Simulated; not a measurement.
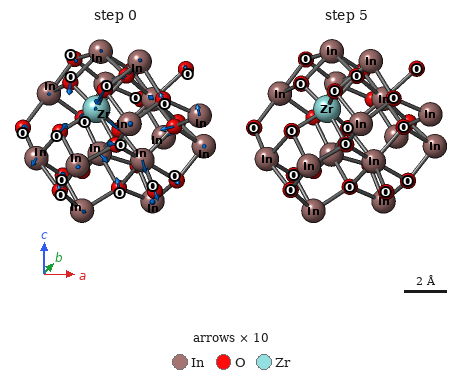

The structure of a defect cell of composition In31O48Zr (cell charge −1) before (left) and after (right) a relaxation, at one scale. The blue arrows give the displacements, magnified 10 times.

A ball-and-stick model of the atoms within 5.0 Å of the atom that moves most (axes of the cell of the calculation), seen slightly off an axis.

Method: DFT, PBEsol, PAW, plane waves. (plane-wave cutoff 420 eV; k-point mesh 1 × 1 × 1; mesh shifted by (0.25, 0.25, 0.25); no spin polarisation; atoms relaxed in a fixed cell; force threshold 0.03 eV/Å; at most 80 steps)

Question: Summarise the run.

Answer: The atom that moves furthest is an O atom (0.15 Å along [−2 −1 2]). Largest moves by element: O 0.15 Å, In 0.10 Å, Zr 0.02 Å. The cell stays as it was. Near-neighbour distances that change, for instance: O–Zr 2.236 → 2.085 Å, In–O 2.167 → 2.305 Å, O–Zr 2.196 → 2.084 Å, In–O 2.325 → 2.220 Å. Bond angles that change, for instance: In–O–In 105.7° → 98.5°, O–In–O 81.8° → 75.1°, In–O–Zr 123.8° → 129.0°. The energy falls by 1.358 eV per cell of the calculation in 5 geometry steps. Largest force component: 1.6 eV/Å at the start, 0.0082 eV/Å at the end. Cost: 5 s on 1 × NVIDIA GB200 with 8 threads of Arm Neoverse-V2, peak memory 2 GiB.

Limits of the set-up: the cell is charged, on a uniform background, and energies carry no finite-size correction.
